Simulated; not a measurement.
Molecular dynamics of SnNH₈OF (part 1 of 3)

The run: molecular dynamics of SnNH₈OF. Method and program: RKS BHLYP-D4/def2-SVP.

It belongs to a series of runs on one base structure; here: dynamics from the highest image of the converged band. Figures and captions count atoms from 1; the log counts them from 0 in places.

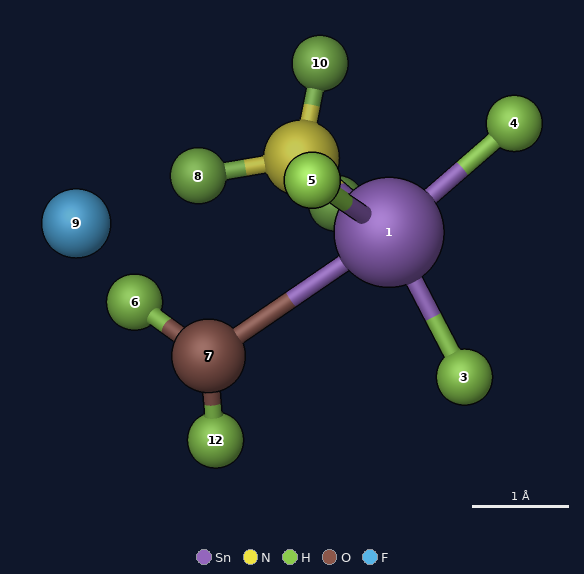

The input geometry (ball-and-stick view, seen at a tilt; atoms are numbered from 1 in the order of the input). Sticks mark near contacts.

**Input file**
```yaml
crystal:
  periodic: [false, false, false]
  atoms:
    - { symbol: Sn, position_ang: [-0.933096, 0.903684, 0.417797] }
    - { symbol: "N", position_ang: [0.108165, -1.022541, 0.769179] }
    - { symbol: H, position_ang: [-2.174569, 0.887901, -0.750521] }
    - { symbol: H, position_ang: [-1.802572, 0.62792, 1.908774] }
    - { symbol: H, position_ang: [0.05613, 2.24307, 0.72416] }
    - { symbol: H, position_ang: [1.299785, 0.064015, -1.176567] }
    - { symbol: O, position_ang: [0.409297, 0.652948, -1.428547] }
    - { symbol: H, position_ang: [1.063451, -0.995221, 0.244177] }
    - { symbol: F, position_ang: [2.114804, -0.696132, -0.632533] }
    - { symbol: H, position_ang: [0.243465, -1.188019, 1.759419] }
    - { symbol: H, position_ang: [-0.423027, -1.808324, 0.41156] }
    - { symbol: H, position_ang: [0.038169, 0.330699, -2.2468] }
basis:
  gaussian: { orbitals: def2-SVP }
hamiltonian:
  xc: { name: BHLYP }
  dispersion: d4
md:
  timestep: 0.5
  n_steps: 191
  ensemble: nve
  temperature: 100.0
  initial_velocities: maxwell_boltzmann
  seed: 6850
```

Run as:
```bash
dft run input.yaml --threads 2 --pin off --max-ram 3072MiB --backend cpu --events-out ev --progress --plain --runs-dir out
```

**What the program printed**
```
Engine: dft, x86_64-unknown-linux-gnu
Functional definition: BHLYP
  parameter a = 0.5
  exchange = (1 - a)*b88_x + a*exact_x
  correlation = lyp_c
1245 factors; integrals over basis functions are off by at most 5.5e-4 eV
mean field evaluation 1: about -12199.6296 eV, gradient 5.8e1 eV
mean field evaluation 2: about -12199.4623 eV, gradient 5.8e1 eV
mean field evaluation 4: about -12205.3260 eV, gradient 2.2e0 eV
mean field evaluation 8: about -12205.4072 eV, gradient 1.1e-1 eV
mean field evaluation 16: about -12205.4072 eV, gradient 7.4e-5 eV
mean field -12205.40718116 eV, -448.5404407856 hartree, gradient 7.4e-5 eV, S^2 0.000000; 0 other end points of the search recorded, 0 dependent functions left out
the calculation of the forces begins
reference -12205.40736060 eV, -448.5404473799 hartree; 27, 27 occupied and 81, 81 virtual orbitals, 1245 factors
md step     0: t =     0.00 fs  T =   100.0 K  F+E_penalty+E_count = -12205.66812957 eV  E_kin = 0.129260 eV  conserved = -12205.53886957 eV  (25 SCF iters)
these checks for a lower state are left out or cut short: starts, cluster_reference, orbital_swaps, neighbouring_geometries, increment
1245 factors; integrals over basis functions are off by at most 5.4e-4 eV
mean field -12205.40592990 eV, -448.5403948027 hartree, gradient 2.4e-5 eV, S^2 0.000000; 0 other end points of the search recorded, 0 dependent functions left out
the calculation of the forces begins
reference -12205.40610934 eV, -448.5404013968 hartree; 27, 27 occupied and 81, 81 virtual orbitals, 1245 factors
md step     1: t =     0.50 fs  T =    99.0 K  F+E_penalty+E_count = -12205.66686908 eV  E_kin = 0.128017 eV  conserved = -12205.53885235 eV  (24 SCF iters)
[... from here on the SCF iterations and repeated set-up lines of each step are left out, up to the last step ...]
md step     2: t =     1.00 fs  T =    96.3 K  F+E_penalty+E_count = -12205.66332111 eV  E_kin = 0.124509 eV  conserved = -12205.53881189 eV  (24 SCF iters)
md step     3: t =     1.50 fs  T =    92.3 K  F+E_penalty+E_count = -12205.65811246 eV  E_kin = 0.119350 eV  conserved = -12205.53876208 eV  (24 SCF iters)
md step     4: t =     2.00 fs  T =    87.7 K  F+E_penalty+E_count = -12205.65202222 eV  E_kin = 0.113305 eV  conserved = -12205.53871732 eV  (24 SCF iters)
md step     5: t =     2.50 fs  T =    82.8 K  F+E_penalty+E_count = -12205.64575520 eV  E_kin = 0.107068 eV  conserved = -12205.53868757 eV  (24 SCF iters)
md step     6: t =     3.00 fs  T =    78.2 K  F+E_penalty+E_count = -12205.63978236 eV  E_kin = 0.101106 eV  conserved = -12205.53867609 eV  (24 SCF iters)
md step     7: t =     3.50 fs  T =    74.0 K  F+E_penalty+E_count = -12205.63429064 eV  E_kin = 0.095612 eV  conserved = -12205.53867877 eV  (24 SCF iters)
md step     8: t =     4.00 fs  T =    70.1 K  F+E_penalty+E_count = -12205.62924753 eV  E_kin = 0.090561 eV  conserved = -12205.53868649 eV  (24 SCF iters)
md step     9: t =     4.50 fs  T =    66.4 K  F+E_penalty+E_count = -12205.62454466 eV  E_kin = 0.085856 eV  conserved = -12205.53868862 eV  (24 SCF iters)
md step    10: t =     5.00 fs  T =    63.0 K  F+E_penalty+E_count = -12205.62015882 eV  E_kin = 0.081480 eV  conserved = -12205.53867877 eV  (24 SCF iters)
md step    11: t =     5.50 fs  T =    60.0 K  F+E_penalty+E_count = -12205.61625041 eV  E_kin = 0.077592 eV  conserved = -12205.53865821 eV  (24 SCF iters)
md step    12: t =     6.00 fs  T =    57.6 K  F+E_penalty+E_count = -12205.61314093 eV  E_kin = 0.074504 eV  conserved = -12205.53863656 eV  (24 SCF iters)
md step    13: t =     6.50 fs  T =    56.1 K  F+E_penalty+E_count = -12205.61116213 eV  E_kin = 0.072534 eV  conserved = -12205.53862774 eV  (24 SCF iters)
md step    14: t =     7.00 fs  T =    55.5 K  F+E_penalty+E_count = -12205.61044267 eV  E_kin = 0.071801 eV  conserved = -12205.53864211 eV  (24 SCF iters)
md step    15: t =     7.50 fs  T =    55.8 K  F+E_penalty+E_count = -12205.61075088 eV  E_kin = 0.072071 eV  conserved = -12205.53867981 eV  (24 SCF iters)
md step    16: t =     8.00 fs  T =    56.3 K  F+E_penalty+E_count = -12205.61149543 eV  E_kin = 0.072766 eV  conserved = -12205.53872935 eV  (24 SCF iters)
md step    17: t =     8.50 fs  T =    56.6 K  F+E_penalty+E_count = -12205.61190298 eV  E_kin = 0.073130 eV  conserved = -12205.53877296 eV  (25 SCF iters)
md step    18: t =     9.00 fs  T =    56.1 K  F+E_penalty+E_count = -12205.61129130 eV  E_kin = 0.072496 eV  conserved = -12205.53879543 eV  (25 SCF iters)
md step    19: t =     9.50 fs  T =    54.6 K  F+E_penalty+E_count = -12205.60930606 eV  E_kin = 0.070515 eV  conserved = -12205.53879058 eV  (25 SCF iters)
md step    20: t =    10.00 fs  T =    52.0 K  F+E_penalty+E_count = -12205.60601959 eV  E_kin = 0.067257 eV  conserved = -12205.53876278 eV  (27 SCF iters)
md step    21: t =    10.50 fs  T =    48.8 K  F+E_penalty+E_count = -12205.60186522 eV  E_kin = 0.063141 eV  conserved = -12205.53872381 eV  (25 SCF iters)
md step    22: t =    11.00 fs  T =    45.5 K  F+E_penalty+E_count = -12205.59745491 eV  E_kin = 0.058768 eV  conserved = -12205.53868735 eV  (25 SCF iters)
md step    23: t =    11.50 fs  T =    42.3 K  F+E_penalty+E_count = -12205.59336439 eV  E_kin = 0.054700 eV  conserved = -12205.53866391 eV  (25 SCF iters)
md step    24: t =    12.00 fs  T =    39.7 K  F+E_penalty+E_count = -12205.58996705 eV  E_kin = 0.051310 eV  conserved = -12205.53865752 eV  (25 SCF iters)
md step    25: t =    12.50 fs  T =    37.7 K  F+E_penalty+E_count = -12205.58736944 eV  E_kin = 0.048704 eV  conserved = -12205.53866500 eV  (25 SCF iters)
md step    26: t =    13.00 fs  T =    36.2 K  F+E_penalty+E_count = -12205.58546202 eV  E_kin = 0.046785 eV  conserved = -12205.53867744 eV  (25 SCF iters)
md step    27: t =    13.50 fs  T =    35.1 K  F+E_penalty+E_count = -12205.58405935 eV  E_kin = 0.045375 eV  conserved = -12205.53868396 eV  (25 SCF iters)
md step    28: t =    14.00 fs  T =    34.3 K  F+E_penalty+E_count = -12205.58306912 eV  E_kin = 0.044392 eV  conserved = -12205.53867686 eV  (25 SCF iters)
md step    29: t =    14.50 fs  T =    34.0 K  F+E_penalty+E_count = -12205.58260918 eV  E_kin = 0.043953 eV  conserved = -12205.53865620 eV  (25 SCF iters)
md step    30: t =    15.00 fs  T =    34.3 K  F+E_penalty+E_count = -12205.58300244 eV  E_kin = 0.044371 eV  conserved = -12205.53863142 eV  (25 SCF iters)
md step    31: t =    15.50 fs  T =    35.6 K  F+E_penalty+E_count = -12205.58462946 eV  E_kin = 0.046012 eV  conserved = -12205.53861738 eV  (25 SCF iters)
md step    32: t =    16.00 fs  T =    38.0 K  F+E_penalty+E_count = -12205.58769934 eV  E_kin = 0.049073 eV  conserved = -12205.53862645 eV  (24 SCF iters)
md step    33: t =    16.50 fs  T =    41.3 K  F+E_penalty+E_count = -12205.59206103 eV  E_kin = 0.053400 eV  conserved = -12205.53866077 eV  (25 SCF iters)
md step    34: t =    17.00 fs  T =    45.2 K  F+E_penalty+E_count = -12205.59717273 eV  E_kin = 0.058463 eV  conserved = -12205.53870988 eV  (25 SCF iters)
md step    35: t =    17.50 fs  T =    49.1 K  F+E_penalty+E_count = -12205.60226239 eV  E_kin = 0.063506 eV  conserved = -12205.53875600 eV  (25 SCF iters)
md step    36: t =    18.00 fs  T =    52.5 K  F+E_penalty+E_count = -12205.60660141 eV  E_kin = 0.067818 eV  conserved = -12205.53878323 eV  (24 SCF iters)
md step    37: t =    18.50 fs  T =    54.9 K  F+E_penalty+E_count = -12205.60975220 eV  E_kin = 0.070968 eV  conserved = -12205.53878461 eV  (25 SCF iters)
md step    38: t =    19.00 fs  T =    56.4 K  F+E_penalty+E_count = -12205.61167753 eV  E_kin = 0.072913 eV  conserved = -12205.53876445 eV  (25 SCF iters)
md step    39: t =    19.50 fs  T =    57.2 K  F+E_penalty+E_count = -12205.61267930 eV  E_kin = 0.073945 eV  conserved = -12205.53873438 eV  (25 SCF iters)
md step    40: t =    20.00 fs  T =    57.6 K  F+E_penalty+E_count = -12205.61321900 eV  E_kin = 0.074511 eV  conserved = -12205.53870775 eV  (24 SCF iters)
md step    41: t =    20.50 fs  T =    58.0 K  F+E_penalty+E_count = -12205.61370882 eV  E_kin = 0.075015 eV  conserved = -12205.53869424 eV  (25 SCF iters)
md step    42: t =    21.00 fs  T =    58.5 K  F+E_penalty+E_count = -12205.61435809 eV  E_kin = 0.075661 eV  conserved = -12205.53869688 eV  (27 SCF iters)
md step    43: t =    21.50 fs  T =    59.1 K  F+E_penalty+E_count = -12205.61512466 eV  E_kin = 0.076413 eV  conserved = -12205.53871157 eV  (25 SCF iters)
md step    44: t =    22.00 fs  T =    59.6 K  F+E_penalty+E_count = -12205.61577977 eV  E_kin = 0.077051 eV  conserved = -12205.53872874 eV  (24 SCF iters)
md step    45: t =    22.50 fs  T =    59.8 K  F+E_penalty+E_count = -12205.61605736 eV  E_kin = 0.077320 eV  conserved = -12205.53873731 eV  (25 SCF iters)
md step    46: t =    23.00 fs  T =    59.6 K  F+E_penalty+E_count = -12205.61582768 eV  E_kin = 0.077098 eV  conserved = -12205.53872927 eV  (25 SCF iters)
md step    47: t =    23.50 fs  T =    59.2 K  F+E_penalty+E_count = -12205.61522125 eV  E_kin = 0.076517 eV  conserved = -12205.53870386 eV  (25 SCF iters)
md step    48: t =    24.00 fs  T =    58.8 K  F+E_penalty+E_count = -12205.61463719 eV  E_kin = 0.075968 eV  conserved = -12205.53866934 eV  (25 SCF iters)
md step    49: t =    24.50 fs  T =    58.8 K  F+E_penalty+E_count = -12205.61461253 eV  E_kin = 0.075973 eV  conserved = -12205.53863980 eV  (25 SCF iters)
md step    50: t =    25.00 fs  T =    59.5 K  F+E_penalty+E_count = -12205.61560052 eV  E_kin = 0.076971 eV  conserved = -12205.53862972 eV  (25 SCF iters)
md step    51: t =    25.50 fs  T =    61.2 K  F+E_penalty+E_count = -12205.61775858 eV  E_kin = 0.079114 eV  conserved = -12205.53864419 eV  (25 SCF iters)
md step    52: t =    26.00 fs  T =    63.6 K  F+E_penalty+E_count = -12205.62086663 eV  E_kin = 0.082190 eV  conserved = -12205.53867706 eV  (24 SCF iters)
md step    53: t =    26.50 fs  T =    66.3 K  F+E_penalty+E_count = -12205.62442003 eV  E_kin = 0.085706 eV  conserved = -12205.53871402 eV  (25 SCF iters)
md step    54: t =    27.00 fs  T =    68.9 K  F+E_penalty+E_count = -12205.62784957 eV  E_kin = 0.089109 eV  conserved = -12205.53874017 eV  (25 SCF iters)
md step    55: t =    27.50 fs  T =    71.2 K  F+E_penalty+E_count = -12205.63075295 eV  E_kin = 0.092006 eV  conserved = -12205.53874686 eV  (24 SCF iters)
md step    56: t =    28.00 fs  T =    72.9 K  F+E_penalty+E_count = -12205.63302857 eV  E_kin = 0.094293 eV  conserved = -12205.53873511 eV  (25 SCF iters)
md step    57: t =    28.50 fs  T =    74.4 K  F+E_penalty+E_count = -12205.63486420 eV  E_kin = 0.096151 eV  conserved = -12205.53871322 eV  (25 SCF iters)
md step    58: t =    29.00 fs  T =    75.8 K  F+E_penalty+E_count = -12205.63660983 eV  E_kin = 0.097918 eV  conserved = -12205.53869224 eV  (25 SCF iters)
md step    59: t =    29.50 fs  T =    77.3 K  F+E_penalty+E_count = -12205.63860524 eV  E_kin = 0.099924 eV  conserved = -12205.53868096 eV  (25 SCF iters)
md step    60: t =    30.00 fs  T =    79.2 K  F+E_penalty+E_count = -12205.64103859 eV  E_kin = 0.102355 eV  conserved = -12205.53868337 eV  (25 SCF iters)
md step    61: t =    30.50 fs  T =    81.4 K  F+E_penalty+E_count = -12205.64388448 eV  E_kin = 0.105188 eV  conserved = -12205.53869697 eV  (25 SCF iters)
md step    62: t =    31.00 fs  T =    83.7 K  F+E_penalty+E_count = -12205.64694076 eV  E_kin = 0.108226 eV  conserved = -12205.53871437 eV  (25 SCF iters)
md step    63: t =    31.50 fs  T =    86.0 K  F+E_penalty+E_count = -12205.64994602 eV  E_kin = 0.111220 eV  conserved = -12205.53872568 eV  (25 SCF iters)
md step    64: t =    32.00 fs  T =    88.2 K  F+E_penalty+E_count = -12205.65273460 eV  E_kin = 0.114012 eV  conserved = -12205.53872256 eV  (27 SCF iters)
md step    65: t =    32.50 fs  T =    90.3 K  F+E_penalty+E_count = -12205.65536548 eV  E_kin = 0.116663 eV  conserved = -12205.53870254 eV  (25 SCF iters)
md step    66: t =    33.00 fs  T =    92.4 K  F+E_penalty+E_count = -12205.65815890 eV  E_kin = 0.119488 eV  conserved = -12205.53867129 eV  (25 SCF iters)
md step    67: t =    33.50 fs  T =    95.1 K  F+E_penalty+E_count = -12205.66160551 eV  E_kin = 0.122964 eV  conserved = -12205.53864155 eV  (23 SCF iters)
md step    68: t =    34.00 fs  T =    98.7 K  F+E_penalty+E_count = -12205.66616984 eV  E_kin = 0.127543 eV  conserved = -12205.53862686 eV  (23 SCF iters)
md step    69: t =    34.50 fs  T =   103.2 K  F+E_penalty+E_count = -12205.67207887 eV  E_kin = 0.133444 eV  conserved = -12205.53863503 eV  (24 SCF iters)
md step    70: t =    35.00 fs  T =   108.7 K  F+E_penalty+E_count = -12205.67920569 eV  E_kin = 0.140543 eV  conserved = -12205.53866289 eV  (23 SCF iters)
md step    71: t =    35.50 fs  T =   114.8 K  F+E_penalty+E_count = -12205.68711813 eV  E_kin = 0.148420 eV  conserved = -12205.53869820 eV  (25 SCF iters)
md step    72: t =    36.00 fs  T =   121.1 K  F+E_penalty+E_count = -12205.69526628 eV  E_kin = 0.156540 eV  conserved = -12205.53872651 eV  (24 SCF iters)
md step    73: t =    36.50 fs  T =   127.2 K  F+E_penalty+E_count = -12205.70320551 eV  E_kin = 0.164467 eV  conserved = -12205.53873840 eV  (25 SCF iters)
md step    74: t =    37.00 fs  T =   133.1 K  F+E_penalty+E_count = -12205.71074211 eV  E_kin = 0.172009 eV  conserved = -12205.53873355 eV  (25 SCF iters)
md step    75: t =    37.50 fs  T =   138.7 K  F+E_penalty+E_count = -12205.71794189 eV  E_kin = 0.179223 eV  conserved = -12205.53871918 eV  (25 SCF iters)
md step    76: t =    38.00 fs  T =   144.1 K  F+E_penalty+E_count = -12205.72502038 eV  E_kin = 0.186315 eV  conserved = -12205.53870582 eV  (25 SCF iters)
md step    77: t =    38.50 fs  T =   149.7 K  F+E_penalty+E_count = -12205.73218164 eV  E_kin = 0.193480 eV  conserved = -12205.53870211 eV  (25 SCF iters)
md step    78: t =    39.00 fs  T =   155.3 K  F+E_penalty+E_count = -12205.73948262 eV  E_kin = 0.200771 eV  conserved = -12205.53871182 eV  (25 SCF iters)
md step    79: t =    39.50 fs  T =   160.9 K  F+E_penalty+E_count = -12205.74677350 eV  E_kin = 0.208041 eV  conserved = -12205.53873260 eV  (24 SCF iters)
md step    80: t =    40.00 fs  T =   166.3 K  F+E_penalty+E_count = -12205.75373199 eV  E_kin = 0.214974 eV  conserved = -12205.53875751 eV  (24 SCF iters)
md step    81: t =    40.50 fs  T =   171.1 K  F+E_penalty+E_count = -12205.75997403 eV  E_kin = 0.221197 eV  conserved = -12205.53877686 eV  (24 SCF iters)
md step    82: t =    41.00 fs  T =   175.2 K  F+E_penalty+E_count = -12205.76520288 eV  E_kin = 0.226420 eV  conserved = -12205.53878265 eV  (24 SCF iters)
md step    83: t =    41.50 fs  T =   178.4 K  F+E_penalty+E_count = -12205.76933692 eV  E_kin = 0.230566 eV  conserved = -12205.53877119 eV  (24 SCF iters)
md step    84: t =    42.00 fs  T =   180.9 K  F+E_penalty+E_count = -12205.77256200 eV  E_kin = 0.233816 eV  conserved = -12205.53874619 eV  (24 SCF iters)
md step    85: t =    42.50 fs  T =   183.0 K  F+E_penalty+E_count = -12205.77527153 eV  E_kin = 0.236554 eV  conserved = -12205.53871752 eV  (23 SCF iters)
md step    86: t =    43.00 fs  T =   185.1 K  F+E_penalty+E_count = -12205.77791208 eV  E_kin = 0.239215 eV  conserved = -12205.53869694 eV  (25 SCF iters)
md step    87: t =    43.50 fs  T =   187.3 K  F+E_penalty+E_count = -12205.78080444 eV  E_kin = 0.242113 eV  conserved = -12205.53869150 eV  (27 SCF iters)
md step    88: t =    44.00 fs  T =   189.8 K  F+E_penalty+E_count = -12205.78403497 eV  E_kin = 0.245335 eV  conserved = -12205.53869994 eV  (24 SCF iters)
md step    89: t =    44.50 fs  T =   192.4 K  F+E_penalty+E_count = -12205.78747366 eV  E_kin = 0.248759 eV  conserved = -12205.53871430 eV  (25 SCF iters)
md step    90: t =    45.00 fs  T =   195.1 K  F+E_penalty+E_count = -12205.79089793 eV  E_kin = 0.252173 eV  conserved = -12205.53872512 eV  (25 SCF iters)
```

The BHLYP-D4/def2-SVP dynamics run behind this (12 atoms in its input) needed 12 min (wall time) on 2 threads of Intel Xeon Platinum 8259CL (Skylake/Cascade Lake), with a peak memory of 0.27 GiB. The host was shared, so the time is rough. The program was a development build.
